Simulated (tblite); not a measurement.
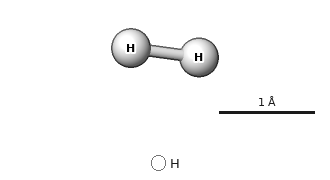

**Figure 1.** The structure as given in the input (ball-and-stick view, seen at a tilt). Bond lengths as drawn: H–H 0.78 Å.

## Run report: H$_{2}$, frequency calculation

- system: H$_{2}$ (hydrogen molecule), SMILES [H][H]
- method: GFN2-xTB harmonic vibrations, gas phase (tblite 0.8.0)

The input
```
{"job": {"kind": "ir", "xc": "GFN2-xTB", "basis": "xTB"}, "charge": 0, "multiplicity": 1}
H      0.390901    -0.006640    -0.004654
H     -0.385387     0.009177    -0.023643
```

The first line tells a small driver script what to run in tblite; the rest is the geometry in Å.

Machine: 1 CPU thread, shared host.

Launch command:
```bash
OMP_NUM_THREADS=1 python <driver script> task.json out
```

Output
```
mode    cm-1     km/mol
  1    3754.5      0.00
ZPE 22.457  H(298)-E 31.133  G(298)-E -7.957 kJ/mol  S 131.11 J/(mol K)
```

Results in brief

```tsv
quantity	value
outcome	converged
total energy	−26.7403 eV
zero-point energy	5.3670 kcal/mol
peak memory	0.19 GiB
```

Run time: the GFN2-xTB harmonic vibrations run behind this (2 atoms in its input) took 0.03 s (wall time) on one thread of Intel Xeon 6975P-C. The machine was shared with other jobs.
